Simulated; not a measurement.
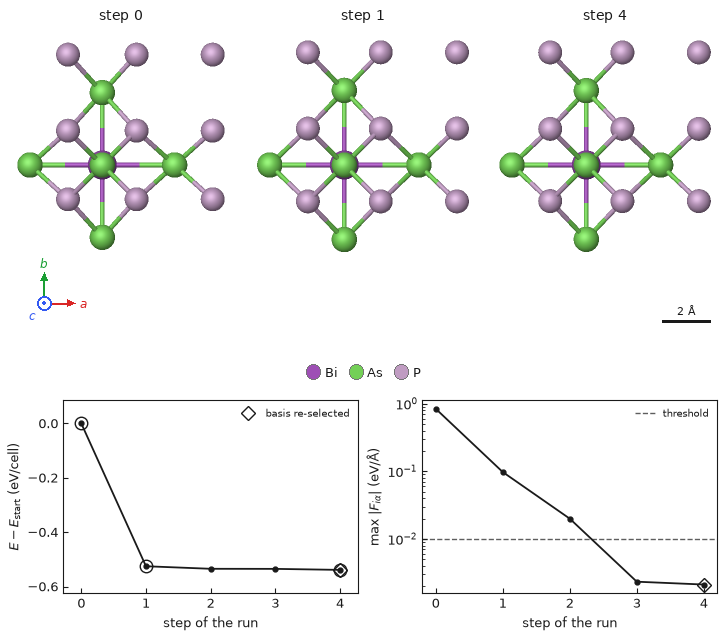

Frames of a relaxation of solid BiAs3P4 (built on the VCu3S4-215 type type), marked on the history of the run. Style: ball-and-stick. Shown: the atoms within 5.0 Å of the atom that moves most (axes of the cell of the calculation), along the c axis.

Computed with DFT, PBEsol, plane waves, PAW. (plane-wave cutoff 420 eV; k-point mesh 4 × 4 × 4; occupations fermi dirac; smearing width 0.03 eV; no spin polarisation; cell and atoms relaxed; force threshold 0.01 eV/Å; at most 120 steps)

Question: What happens along the run?

Answer: Over 3 accepted moves (4 points after the start) the energy falls by 0.539 eV per cell of the calculation. The largest force component goes from 0.84 to 0.0021 eV/Å. Pressure: 6.59 GPa at the start and 0.03 GPa at the end. The SCF was repeated once at an unchanged geometry on a basis and grid sized afresh for the cell, which shifted the energy by 3.7 meV per cell of the calculation at most. The largest moves relative to the cell, 0.063 Å, are those of P atoms. As and Bi stay in place. The volume changes by +8.6 %, with a = b = c 6.027 → 6.195 Å (+2.8 %). Some distances before and after: Bi–P 2.475 → 2.607 Å, As–P 2.568 → 2.658 Å, As–Bi 3.014 → 3.097 Å. Bond angles that change, for instance: P–As–P 103.8° → 106.4°. The space group stays P-43m (No. 215). The run took 15 s on 4 threads of Arm Neoverse V1, with other jobs on the host, peak memory 0.62 GiB. Energy changes below include the shifts from bases selected anew. From step 0 to 1: P atoms move most (0.08 Å), volume +9.5 %, energy −0.525 eV per cell of the calculation. From step 1 to 4: volume −0.8 %, energy −13.4 meV per cell of the calculation.
